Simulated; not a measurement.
# A vibronic line shape

A model of a colour centre with displaced harmonic modes; the modes are chosen for illustration and stand for no material. The left panel shows three vibrations and how strongly an electronic transition excites each, the right one the spectrum that follows at 4 K. The transition without any vibration lies at 11.977 eV (dashed).

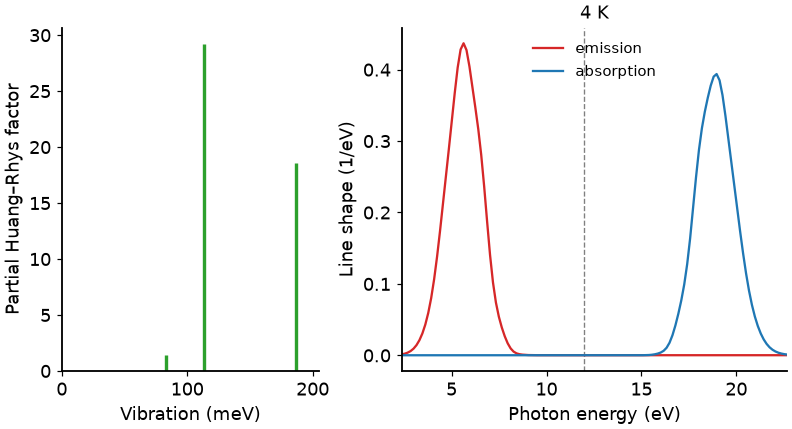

The Huang–Rhys factors add up to 49.22, the mean number of quanta that the transition leaves behind at low temperature. The mode at 186.4 meV carries the largest part of the relaxation energy, which is 6.90 eV in all. At absolute zero the zero-phonon line has a share exp(−49.22) = 4.2 × 10⁻²² of the line shape, before the factor of the photon energy that emission and absorption add, so the spectrum is all sideband. Emission peaks at 5.630 eV and absorption at 18.960 eV, on either side of the zero-phonon line.

Values given without a source come from calculations.

The run (sum-sidebands (post-processing)) took 3.1 s on 1 thread of Arm Neoverse N1, shared host.
